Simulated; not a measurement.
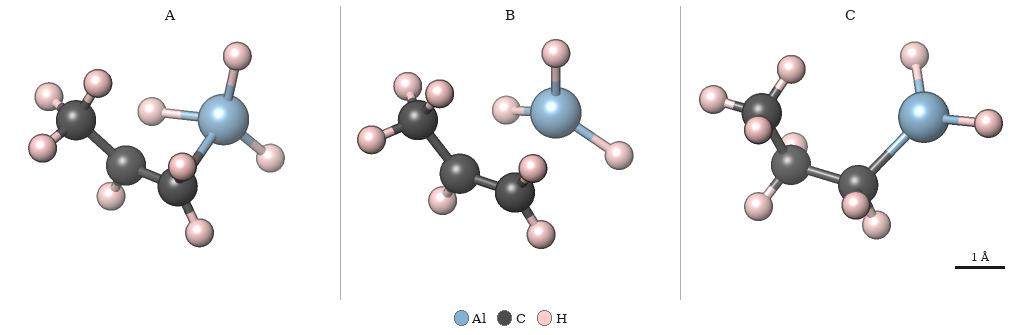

Three geometries of C3H9Al: a saddle point and the two minima that it joins, in shuffled order. A ball-and-stick model, seen at a tilt. Sticks join atoms that are closer than about 1.2 times the sum of their covalent radii (a little more with hydrogen).

Stationary points at PBE0-D4/def2-TZVP, single-point energies with CCSD(T)/CBS, CCSD(T), wB97M-V (def2-TZVPP where no basis is named). The energies are electronic, without zero-point or thermal terms, and both ends are the minima reached downhill from the saddle, with any fragments still in contact. CCSD(T)/CBS stands for a frozen-core estimate: MP2 correlation extrapolated from def2-TZVPP and def2-QZVPP, CCSD(T) minus MP2 from the smaller set.

Q: Identify the saddle point and describe the reaction.

A: Frame A is the saddle point. Counted by bonded pieces, C holds C₃H₉Al and B holds AlH₃ + C₃H₆. From C over the saddle to B, a bond forms: Al–H (3.13 → 1.66 → 1.60 Å). Bonds break: Al–C (1.96 → 2.12 → 2.45 Å), C–H (1.10 → 1.75 → 2.77 Å). The saddle has one imaginary mode, 683i cm⁻¹. With CCSD(T)/CBS the barrier is 1.26 eV from C and 0.54 eV from B, and B lies 0.72 eV above C.

| level | barrier from C (eV) | barrier from B (eV) | B less C (eV) |
| --- | --- | --- | --- |
| CCSD(T)/CBS | 1.26 | 0.54 | 0.72 |
| CCSD(T) | 1.26 | 0.55 | 0.71 |
| wB97M-V | 1.22 | 0.51 | 0.71 |

Against CCSD(T)/CBS, CCSD(T) comes closest on the barrier from C (0.00 eV) and wB97M-V misses most (−0.04 eV).

Wall time of the runs with 13 atoms in the input, where recorded: wB97M-V/def2-TZVPP (3 runs), 7 to 7.5 s each; CCSD(T)/def2-TZVPP (3 runs), 94 s to 1.7 min each; PBE0-D4/def2-TZVP vibrational analysis (3 runs), 2.1 to 2.2 min each. They ran on 4 threads (processor not recorded). Each time covers all that its run computed. The program was a development build.
